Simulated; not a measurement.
# Gaps and forces of glassy 58SiO2-42ZnO (mol %) (67 atoms) up the ladder of functionals, part 3 of 3

What does exact exchange change in glassy 58SiO2-42ZnO (mol %) (67 atoms)?

Kohn-Sham DFT, PBE, PAW (set soft_2), plane waves.

The cell: 15 Si, 11 Zn and 41 O. The quench rate of 500 K/ps is orders of magnitude faster than experiment. The starting topology of bonds comes from the classical model. Only the Γ point is sampled, in a cell whose shortest periodic width is 10 Å.

So far. Step 5 (Functional LDA): Forces differ from the reference by 157 meV/Å r.m.s., 11 % of their size; the pressure by -7.6 GPa and the gap by -0.12 eV. Step 6 (Functional PBE0): Forces differ from the reference by 175 meV/Å r.m.s., 13 % of their size; the pressure by -4.5 GPa and the gap by +2.5 eV. It took 2.1 min and 18 cycles; the reference's time can't be set against it, since the two runs asked for unlike analyses.

### 7. Functional PBEsol

PBEsol restores the gradient expansion of exchange for slowly varying densities and usually gives shorter bonds in solids than PBE.

This step: Kohn-Sham DFT, PBEsol, PAW (set soft_2), plane waves.

The input, input.yaml:

```yaml
crystal:
  lattice:
    - [9.78013, 0.0, 0.0]
    - [0.0, 9.78013, 0.0]
    - [0.0, 0.0, 9.78013]
  atoms:
    [... the 67 atom lines of step 2 ...]
kpoints:
  mp_grid: { grid: [1, 1, 1] }
hamiltonian:
  xc: pbesol
scf:
  occupations: { method: fixed }
output:
  forces: true
  stress: true
  populations: true
  dos:
    method: { smearing: { sigma: 0.08 } }
    de: 0.1
    projected: { site_lists: { O: [O], Si: [Si], Zn: [Zn] } }
  eigenvalues: true
```

On the command line:

```console
> dft run input.yaml --threads 4 --pin off --max-ram 8192MiB --backend cpu --events-out ev --progress --plain --runs-dir out
```

Numbers of over 12 decimals in the logs are rounded to 6 here.

What it wrote:

```text
[...]
Crystal: 67 atoms, lattice volume = 935.479 Å³
Basis set: ecut = 420 eV, 18325 PW (Γ), exchange–correlation on 144×144×144 points (8 copies of the dense FFT grid, shifted against one another)
Bands: 286, of which v1, the nominal top of the filled ones, is band 219 counted from 1 (218 counted from 0)
Symmetry: 1 space group operations
[...]
k-points: 1
[...]
SCF iter   1: F=—  HF=-68448.779799 eV  |F-HF|=—  |Δ(HF+E_count)|=         —  Δρ=1.22e-2  dr2=1.10e0  ethr=1.77e-3  ⟨swp⟩=4.0  Hψ=1071  notcnv=0  defer=65
[...]
SCF iter  10: F=—  HF=-68448.473775 eV  |F-HF|=—  |Δ(HF+E_count)|=   4.52e-7  Δρ=3.25e-6  dr2=1.03e-7  ethr=2.28e-11  ⟨swp⟩=16.0  Hψ=1770  notcnv=0
SCF iter  11: F=-68448.473775 eV  HF=-68448.473775 eV  |F-HF|=4.15e-9  |Δ(HF+E_count)|=   7.16e-8  Δρ=2.07e-6  dr2=3.61e-8  ethr=2.28e-11  ⟨swp⟩=5.0  Hψ=1073  notcnv=0
SCF 1 converged in 11 iterations: F = -68448.473775 eV  dr2 = 3.61e-8
[...]
SCF converged after 11 iterations
Free energy (F): -68448.473775 eV
[...]
Internal energy: -68448.473775 eV  (E = F + TS)
E sigma→0 (E₀):  -68448.473775 eV
Fermi energy:    3.517664 eV
[...]
Σ components = -68448.473775   (vs F -68448.473775, Δ=0.00e0)
--- Forces (eV/Å), atoms counted from 1 ---
  atom   1  Si    -3.95954436    -2.17898060     0.48189053
  atom   2  Si     0.71275597    -0.19099706    -3.59616068
  atom   3  Si    -0.04318149    -4.12437953    -0.39348485
  atom   4  Si    -1.55538124     4.01854560     1.55511513
[...]
atom  67  O      1.20099299     1.40702765    -0.88653420
  max |Σ_I F_I| component: 2.86e-5 eV/Å
--- Stress (GPa, compression-positive) ---
        2.325820      -1.899524       1.174527
       -1.899523      -0.932641      -2.229094
        1.174527      -2.229095       2.159583
  P = ⅓ Tr σ = 1.1843 GPa (11.843 kbar)
--- Band table (eV) ---
[...]
--- Löwdin populations: 67 sites ---
  site symbol       q [e]
     0     Si      2.3297
     1     Si      2.3378
     2     Si      2.2556
[...]
66      O      6.8251
  spilling = 0.011539 (of n_electrons = 438.000000)
```

Run time: 10 s. Hardware: 4 threads of AMD EPYC 7B13 (Zen 3), shared host; peak memory 1.2 GiB; 37 s of CPU time.

Forces differ from the reference by 69 meV/Å r.m.s., 5.0 % of their size; the pressure by -3.4 GPa and the gap by -0.048 eV.

### 8. Functional B3LYP

B3LYP mixes in a fifth of exact exchange at all ranges, with LYP correlation.

This step: Kohn-Sham DFT, B3LYP, PAW (set soft_2), plane waves.

Changes to input.yaml since step 7:

```diff
@@ -10,3 +10,3 @@
 hamiltonian:
-  xc: pbesol
+  xc: b3lyp
 scf:
```

What it wrote:

```text
[...]
Crystal: 67 atoms, lattice volume = 935.479 Å³
Basis set: ecut = 420 eV, 18325 PW (Γ), exchange–correlation on 144×144×144 points (8 copies of the dense FFT grid, shifted against one another)
Bands: 286, of which v1, the nominal top of the filled ones, is band 219 counted from 1 (218 counted from 0)
Symmetry: 1 space group operations
[...]
k-points: 1
[...]
SCF iter   1: F=—  HF=-69571.725521 eV  |F-HF|=—  |Δ(HF+E_count)|=         —  Δρ=1.32e-2  dr2=1.03e0  ethr=1.77e-3  ⟨swp⟩=11.0  Hψ=1588  notcnv=0
[...]
SCF iter   4: F=—  HF=-69571.437779 eV  |F-HF|=—  |Δ(HF+E_count)|=   4.10e-4  Δρ=8.86e-4  dr2=5.08e-3  ethr=2.33e-6  ⟨swp⟩=3.0  Hψ=739  notcnv=0
SCF iter   5: F=-69571.437287 eV  HF=-69571.437589 eV  |F-HF|=3.02e-4  |Δ(HF+E_count)|=   1.90e-4  Δρ=2.38e-4  dr2=4.53e-4  ethr=1.16e-6  ⟨swp⟩=3.0  Hψ=724  notcnv=0
SCF 1 stopped early in 5 iterations: F = -69571.437287 eV  dr2 = 4.53e-4
[...]
Frozen-core exchange: fock
SCF iter   1: F=—  HF=-69597.368605 eV  |F-HF|=—  |Δ(HF+E_count)|=         —  Δρ=1.15e-2  dr2=7.57e-1  ethr=1.03e-6  ⟨swp⟩=11.0  Hψ=1653  notcnv=0
[...]
SCF iter   6: F=—  HF=-69597.241072 eV  |F-HF|=—  |Δ(HF+E_count)|=   3.62e-4  Δρ=1.39e-4  dr2=2.09e-4  ethr=2.12e-7  ⟨swp⟩=4.0  Hψ=882  notcnv=0
SCF iter   7: F=-69597.241027 eV  HF=-69597.241031 eV  |F-HF|=3.32e-6  |Δ(HF+E_count)|=   4.19e-5  Δρ=4.38e-5  dr2=1.34e-5  ethr=3.50e-8  ⟨swp⟩=3.0  Hψ=757  notcnv=0
SCF 2 stopped early in 7 iterations: F = -69597.241027 eV  dr2 = 1.34e-5
[...]
hybrid outer 1: dexx = +1.513e-1 eV, tail = 2.19e-4 eV
Frozen-core exchange: fock
SCF iter   1: F=—  HF=-69597.237834 eV  |F-HF|=—  |Δ(HF+E_count)|=         —  Δρ=4.83e-5  dr2=1.53e-5  ethr=2.50e-7  ⟨swp⟩=6.0  Hψ=704  notcnv=0
[...]
SCF iter   5: F=—  HF=-69597.237838 eV  |F-HF|=—  |Δ(HF+E_count)|=   2.31e-7  Δρ=3.82e-6  dr2=1.28e-7  ethr=1.28e-11  ⟨swp⟩=10.0  Hψ=970  notcnv=0
SCF iter   6: F=-69597.237838 eV  HF=-69597.237838 eV  |F-HF|=7.16e-9  |Δ(HF+E_count)|=   3.01e-8  Δρ=9.78e-7  dr2=7.63e-9  ethr=1.28e-11  ⟨swp⟩=4.0  Hψ=797  notcnv=0
SCF 3 converged in 6 iterations: F = -69597.237838 eV  dr2 = 7.63e-9
[...]
Free energy (F): -69597.237837 eV
Frozen-core exchange: fock
[...]
Internal energy: -69597.237837 eV  (E = F + TS)
E sigma→0 (E₀):  -69597.237837 eV
Fermi energy:    2.393126 eV
[...]
Σ components = -69597.237837   (vs F -69597.237837, Δ=0.00e0)
--- Forces (eV/Å), atoms counted from 1 ---
  atom   1  Si    -3.89386545    -2.30640785     0.28771057
  atom   2  Si     0.66826111    -0.14376240    -3.49258673
  atom   3  Si    -0.22279971    -4.38258686    -0.19668732
  atom   4  Si    -1.67882824     3.98943468     1.52523274
[...]
atom  67  O      1.21704720     1.21546431    -0.87908416
  max |Σ_I F_I| component: 1.62e-4 eV/Å
--- Stress (GPa, compression-positive) ---
        2.965798      -2.017260       1.318047
       -2.017262       0.275298      -2.500688
        1.318049      -2.500684       3.080546
  P = ⅓ Tr σ = 2.1072 GPa (21.072 kbar)
--- Band table (eV) ---
[...]
--- Löwdin populations: 67 sites ---
  site symbol       q [e]
     0     Si      2.2302
     1     Si      2.2401
     2     Si      2.1577
[...]
66      O      6.8756
  spilling = 0.011002 (of n_electrons = 438.000000)
```

It took 2 min on 4 threads; peak memory 2.5 GiB; 7.3 min of CPU time.

Forces differ from the reference by 178 meV/Å r.m.s., 13 % of their size; the pressure by -2.4 GPa and the gap by +2.0 eV. It took 2 min and 18 cycles; the reference's time can't be set against it, since the two runs asked for unlike analyses.

### 9. The ladder side by side

Differences are against the plane-wave reference (Kohn-Sham DFT, PBE, PAW (set soft_2), plane waves), whose r.m.s. force component is 1.39 eV/Å. Times are for 4 threads of AMD EPYC 7B13 (Zen 3), shared host. The reference's time includes grids, which some other runs skip.

```
                       run  Δ force, r.m.s. (meV/Å)  share of r.m.s. force (%)  Δ pressure (GPa)  Δ gap (eV)  cycles     time  host memory (GiB)
                 reference                        -                          -                 -           -      10     11 s                1.2
          functional HSE06                      173                       12.5             -4.34        1.73      20  2.3 min                2.5
functional r2SCAN (500 eV)                      117                       8.44             -4.81       0.499      11     24 s                2.4
            functional LDA                      157                       11.3             -7.65      -0.117      11    9.3 s                1.1
           functional PBE0                      175                       12.6             -4.47        2.49      18  2.1 min                2.5
         functional PBEsol                     69.1                       4.96             -3.37      -0.048      11     10 s                1.2
          functional B3LYP                      178                       12.8             -2.44        1.99      18    2 min                2.5
```

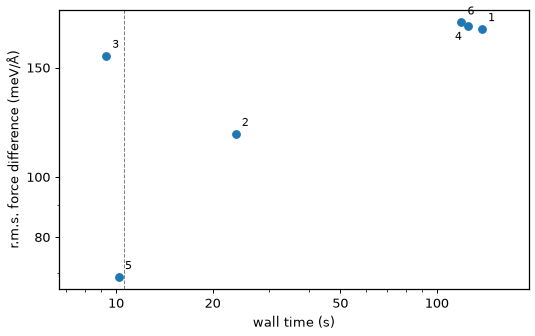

Force difference from the reference against wall time; the dashed line marks the reference's time. Points: 1 functional HSE06; 2 functional r2SCAN (500 eV); 3 functional LDA; 4 functional PBE0; 5 functional PBEsol; 6 functional B3LYP.

### 10. The reference in detail

With the settings judged, the reference run is read for its physics.

Neighbours are counted within 2.12 Å (O-Si), 2.50 Å (O-Zn).

Length of the force by element and coordination:

```
element  coordination  atoms  mean length of the force (eV/Å)  spread  least   most
      O           all     41                             2.01    1.05  0.237   4.71
      O             2     21                             2.27    1.06  0.629   4.71
      O             3     19                             1.80   0.963  0.237   3.44
      O             4      1                            0.785       0  0.785  0.785
     Si           all     15                             3.08    1.08   0.79   4.58
     Zn           all     11                             1.25   0.380  0.575   2.14
     Zn             3      2                             1.07   0.111  0.962   1.18
     Zn             4      8                             1.25   0.418  0.575   2.14
     Zn             5      1                             1.58       0   1.58   1.58
```

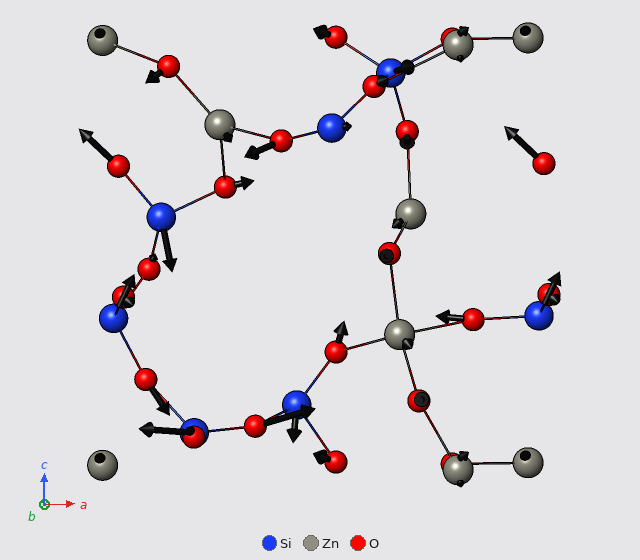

Forces as arrows; the longest in the cell is 4.71 eV/Å. Drawn is a slice 5 Å thick, seen along the normal of the ac plane. Bonds to atoms that aren't drawn are left out.

Löwdin charges by element and coordination (they lack the spilled electrons, 0.074 e an atom on average):

```
element  coordination  atoms  mean charge (e)  spread  least    most
      O           all     41           -0.912   0.101  -1.23  -0.796
      O             2     21           -0.860  0.0819  -1.00  -0.796
      O             3     19           -0.953  0.0689  -1.02  -0.820
      O             4      1            -1.23       0  -1.23   -1.23
     Si           all     15             1.73  0.0297   1.68    1.77
     Zn           all     11             1.49  0.0227   1.46    1.53
     Zn             3      2             1.48  0.0161   1.46    1.49
     Zn             4      8             1.50  0.0241   1.47    1.53
     Zn             5      1             1.49       0   1.49    1.49
```

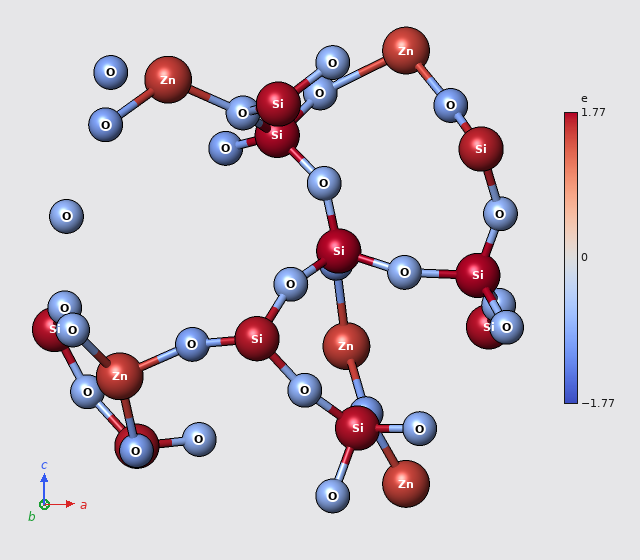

Atoms coloured by Löwdin charge. Drawn is a slice 5 Å thick, seen along the normal of the ac plane. Bonds to atoms that aren't drawn are left out.

Density of states as counts of states in windows of 1 eV (from the Fermi level), total and the larger projections:

```
from (eV)  to (eV)  total   O p  Zn d
      -14      -11    0.0   0.0   0.0
      -11      -10    2.3   1.5   0.0
      -10       -9    6.6   4.4   0.1
       -9       -8    8.1   5.5   0.3
       -8       -7   15.6  10.4   1.6
       -7       -6   39.0  18.8  15.6
       -6       -5   71.5  18.4  49.4
       -5       -4   52.5  22.1  25.7
       -4       -3   44.0  31.6   7.8
       -3       -2   46.8  38.9   4.7
       -2       -1   44.2  39.0   3.0
       -1        0   24.4  22.5   1.1
        0        1    0.9   0.8   0.0
        1        2    0.0   0.0   0.0
        2        3    2.0   0.1   0.0
        3        4    3.7   0.6   0.0
        4        5    8.1   1.3   0.0
```

The curve was stored every 0.10 eV, coarse against its broadening of 0.08 eV, so these counts are rough.

With fixed occupations the program's Fermi level is the highest filled level; weight inside the gap is the broadening of levels at its edges.

Between -21 and -14 eV lie 82 more states.

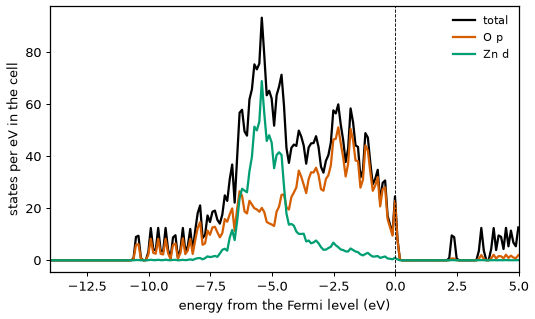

Total and projected density of states, with the broadening of the input.

The levels nearest the highest filled one (over half full), pooled over k-points and spins:

```
level less the highest filled one (eV)  occupation
                                -0.476           2
                                -0.430           2
                                -0.356           2
                                -0.218           2
                               -0.0226           2
                                     0           2
                                  2.33           0
                                  3.49           0
                                  3.98           0
                                  4.23           0
                                  4.48           0
                                  4.71           0
```

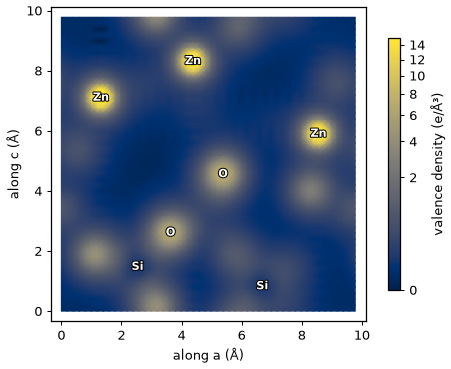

Valence density in the ac plane at fractional y = 0.089, with atoms of Si and Zn and O within 0.2 Å of it. It is the smooth field of the valence electrons, not physical close to the nuclei. The map starts off the cell's origin, so that atoms lie inside it. The colour scale is stretched toward low values.

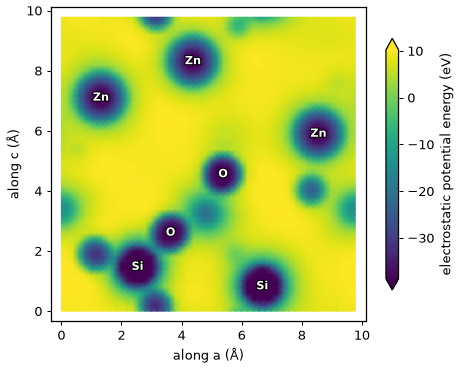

Electrostatic potential energy in the ac plane at fractional y = 0.089, with atoms of Si and Zn and O within 0.2 Å of it. With pseudopotentials it is smooth inside the atoms' cores, unlike the true potential. The map starts off the cell's origin, so that atoms lie inside it.

Mean Löwdin charges: O -0.91, Si +1.73, Zn +1.49 e (they miss 1.1 % of the electrons, so they add up to more than the cell's charge).

### 11. Structure statistics

Bonds and neighbours are counted at the geometry of the runs.

Density 3.19 g/cm³, 13.96 Å³ an atom.

g(r), total and by pair (bins of 0.2 Å):

```
r (Å)  total   O-O  O-Si  O-Zn  Si-Si  Si-Zn  Zn-Zn
 1.50   1.71  0.00  6.25  0.00   0.00   0.00   0.00
 1.70   2.10  0.00  7.66  0.00   0.00   0.00   0.00
 1.90   0.84  0.00  0.00  4.19   0.00   0.00   0.00
 2.10   0.71  0.00  0.00  3.54   0.00   0.00   0.00
 2.30   0.19  0.00  0.00  0.96   0.00   0.00   0.00
 2.50   0.86  2.23  0.00  0.00   0.00   0.00   1.00
 2.70   1.51  3.73  0.00  0.23   0.00   0.93   0.00
 2.90   0.54  0.53  0.00  0.40   0.75   1.91   2.95
 3.10   0.77  0.65  0.31  0.51   4.47   1.62   0.00
 3.30   0.93  1.01  0.44  0.29   1.57   2.92   2.87
 3.50   1.01  1.27  0.88  0.81   0.00   1.30   1.52
 3.70   1.12  0.81  1.50  1.46   0.23   0.82   1.33
 3.90   1.09  0.47  1.91  1.64   0.43   0.44   0.39
 4.10   1.08  0.61  2.12  0.93   0.39   0.81   0.00
 4.30   0.99  0.74  1.12  1.33   1.61   0.49   0.66
 4.50   0.92  0.61  0.77  1.64   0.83   1.45   0.31
 4.70   1.09  1.32  1.07  0.97   0.90   0.62   0.82
```

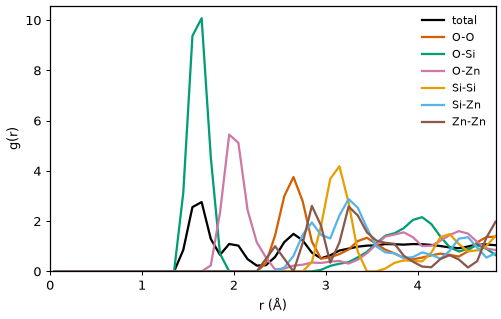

Pair distribution functions, lightly smoothed.

Bonds by pair of elements; cutoffs follow the first minimum of g(r), held within bounds set by covalent radii, and pairs that aren't listed don't count as bonded:

```
pair A-B  cutoff (Å)  bonds  mean length (Å)  spread (Å)  shortest (Å)  B about A  A about B
    O-Si        2.12     60             1.62       0.058          1.52       1.46          4
    O-Zn         2.5     43             2.03       0.116          1.85       1.05       3.91
```

How many atoms have how many bonded neighbours:

```
element  mean   2   3   4  5
      O  2.51  21  19   1  0
     Si     4   0   0  15  0
     Zn  3.91   0   2   8  1
```

Oxygen atoms by the number of network formers (Si, P, Ge, B, Al, As, Ga) bound to them:

```
network formers bound to O  O atoms  per cent
                         0        1       2.4
                         1       20      48.8
                         2       20      48.8
```

Network units: each former by its oxygen neighbours and how many of them bridge to another former:

```
former  O neighbours  bridging O  atoms
    Si             4           1      1
    Si             4           2      5
    Si             4           3      7
    Si             4           4      2
```

Rings of the network by King's shortest-path rule, up to 12 atoms, one path for each pair of neighbours; H, halogens, alkali and alkaline-earth atoms are left out, and the last column divides by all other atoms, bonded or not:

```
ring size (atoms)  rings  per network atom
                4      8             0.119
                6      5             0.075
                8     21             0.313
               10     26             0.388
               12     13             0.194
```

For some of the pairs, g(r) has its first main peak near 2.6 Å (O-O), 1.6 Å (O-Si), 2.0 Å (O-Zn) and 3.1 Å (Si-Si). With the cutoffs above, 51 % of O atoms have 2, all Si atoms have 4 and 73 % of Zn atoms have 4 bonded neighbours. Counting bonds to Si alone, not to Zn, 49 % of the oxygens join two of these atoms and 49 % one; 2 % join none. The commonest Si unit has 4 oxygens, 3 of them shared with other formers (7 of 15 atoms). Rings of 10 atoms are the most common (36 % of those counted); sizes run from 4 to 12, where the search stops.

Local excerpt of 9 atoms (numbers count through the whole input) about O59, which bears the longest force; x, y, z are measured from there.

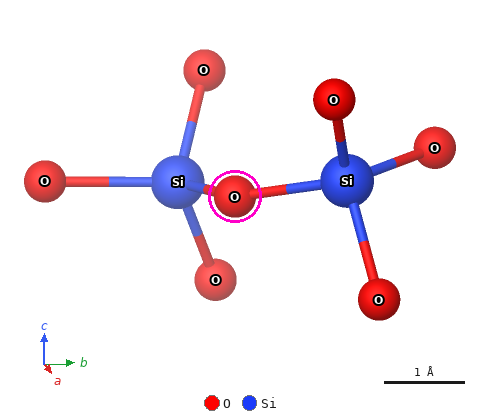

The atoms of the table, within 2.7 Å (arrows a, b, c point along x, y, z); some may hide others; the central atom is ringed.

```
atom      x      y      z  distance (Å)  bonds  Löwdin charge (e)     Fx     Fy  Fz (eV/Å)
 O59   0.00   0.00   0.00          0.00      2              -0.80   4.41   1.21       1.14
 Si1  -1.44  -0.47  -0.10          1.52      4               1.70  -3.97  -2.24       0.50
 Si9   1.04   1.24   0.37          1.66      4               1.76  -0.28  -0.93      -2.18
 O29  -1.98   0.11  -1.50          2.49      3              -0.98  -1.31   0.64      -1.03
 O41   0.15   2.53   0.56          2.59      2              -0.81  -0.14   1.28       1.15
 O64   1.96   1.48  -0.97          2.64      2              -0.80  -1.27   1.32       0.40
 O56  -1.56  -2.14  -0.05          2.65      3              -0.99  -0.19   0.77       0.32
 O37   1.92   0.92   1.62          2.67      3              -0.99   0.46  -0.24       1.90
 O66  -2.51   0.07   1.09          2.74      2              -0.82   1.55  -0.30      -2.37
```

The column of bonds counts only the pairs O-Si within 2.12 Å, O-Zn within 2.50 Å; other neighbours, such as metal atoms beside each other in a compound, aren't counted, and periodic images can show an atom twice.

### 12. Summary of results

```
free energy per atom                             : -1035.1178 eV/atom
pressure                                         : 4.551 GPa
r.m.s. force component                           : 1.392 eV/Å
gap (highest filled to lowest empty level) : 2.331 eV
wall time of the 7 DFT runs                      : 7.3 min
```

What this shows: In order of size, the gap is 2.21 eV (LDA), 2.28 eV (PBEsol), 2.33 eV (PBE), 2.83 eV (r2SCAN), 4.06 eV (HSE06), 4.32 eV (B3LYP) and 4.82 eV (PBE0). Among the changes of functional, dispersion, potentials or spin set against this reference, functional B3LYP moves the forces most, by 178 meV/Å r.m.s. (13 %). The gap changes by +1.73 eV with HSE06.

Between filled and empty levels lie 2.33 eV (at Γ alone); a semilocal functional tends to put such gaps too low. In a disordered cell it changes from sample to sample, and tail or defect levels can set it. With the cutoffs above, 51 % of O atoms have 2, all Si atoms have 4 and 73 % of Zn atoms have 4 bonded neighbours.

Caveats: The force components of 1.4 eV/Å r.m.s. hold both thermal displacement and the mismatch between the potential that made the cell and DFT. The stress is far from hydrostatic: its diagonal is 5.6, 2.5, 5.5 GPa, compression counted positive. The pressure of 4.6 GPa is that of one thermal frame, in which the classical model's bond lengths enter as well as the volume, without the kinetic term.

[Logs are printed without paths, hosts, clocks, repeated set-up lines and the standing remarks that a program may print on its own settings, such as how far it seeks lower states.]

[Hosts, paths, dates, database ids (printed as entryN), source tags and the programs' standing remarks are cut or masked in the printed files.]
